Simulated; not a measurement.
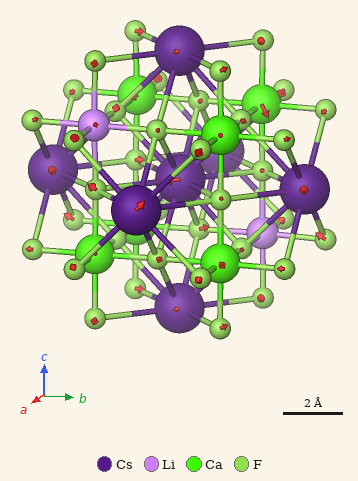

A relaxation of a defect cell of composition Cs₈Li₂Ca₆F₂₄. The starting structure is drawn; red arrows show the displacements, magnified 10 times.

A ball-and-stick model of the atoms within 5.8 Å of the atom that moves most (axes of the cell of the calculation), seen slightly off an axis.

Theory: DFT, PBEsol, PAW, plane waves. Settings: plane-wave cutoff 420 eV; k-point mesh 1 × 1 × 1; mesh shifted by (0.25, 0.25, 0.25); collinear spin; atoms relaxed in a fixed cell; force threshold 0.03 eV/Å; at most 80 steps.

> What did the optimiser do to the structure, and how much energy did it gain?

The largest move is that of a Cs atom, 0.060 Å roughly along −b. Largest moves by element: Cs 0.060 Å, Ca 0.056 Å, F 0.048 Å, Li 0.019 Å. The cell stays as it was. Among the contacts that change: Cs–F 3.260 → 3.174 Å, Ca–F 2.204 → 2.275 Å, Cs–F 3.120 → 3.173 Å, Cs–F 3.134 → 3.186 Å. Bond angles that change, for instance: F–Ca–F 176.9° → 179.9°, F–Li–F 88.3° → 90.4°. After 4 geometry steps the energy has fallen by 81.6 meV per cell of the calculation. The largest force component goes from 0.31 to 0.0067 eV/Å.

Time and hardware: the PBEsol relaxation behind this (40 atoms in its input) needed 6 s of wall time on one NVIDIA GB200 GPU, with 8 threads of Arm Neoverse V2. Launch command: `dft run in.yaml --threads 8 --pin off --max-ram 118750MiB --runs-dir r --events-out ev --progress --plain --backend cuda --devices 0, --max-vram 170GiB`. The host was shared, and the program was a development build.
